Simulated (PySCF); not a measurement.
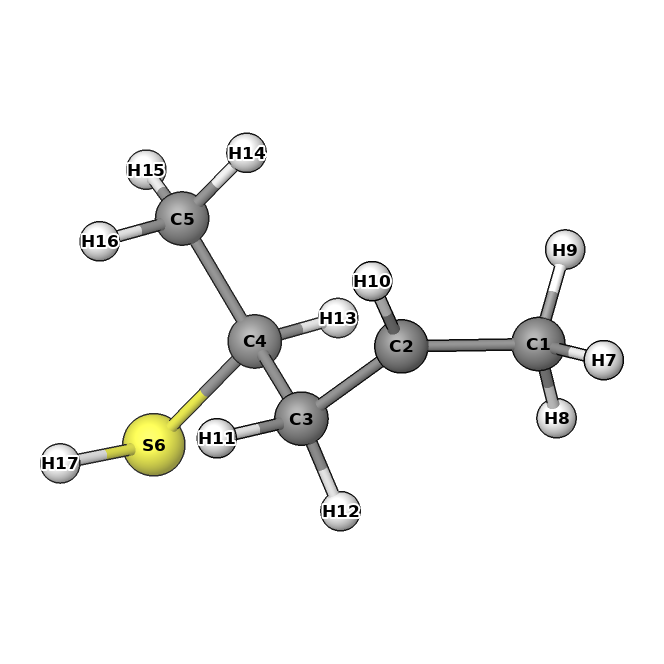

Charge 0, doublet. Computed geometry: GFN2-xTB optimisation. No frequency run is at hand to confirm it as a minimum. Level of theory: UKS B3LYP, pcH-1 on C H S, non-relativistic (PySCF 2.14.0). Fermi-contact and spin-dipolar terms alone, no spin-orbit part.

Question. Which nucleus has the largest dipolar (anisotropic) hyperfine coupling?

Answer. 13C at C2: principal values −80.2, −79.4, 159.7 MHz.

List the isotropic and dipolar parts for the nuclei with the largest dipolar parts, one of each equivalent set.

```csv
atom,isotope,a_iso (MHz),dipolar part (MHz)
C2,13C,96.8,"−80.2, −79.4, 159.7"
H10,1H,−61.0,"−38.1, −0.3, 38.4"
C4,13C,99.1,"−5.9, −5.5, 11.4"
H7,1H,93.7,"−5.2, −4.3, 9.4"
H12,1H,45.6,"−4.9, −4.3, 9.2"
H11,1H,24.3,"−5.1, −4.1, 9.2"
H9,1H,129.2,"−5.2, −3.2, 8.4"
H8,1H,4.9,"−4.6, −3.8, 8.4"
```

Run time: the PySCF run behind this (17 atoms in its input) took 60 s of wall time on one thread of Arm Neoverse V2, with a peak memory of 0.98 GiB. The host was shared, so the time is rough.
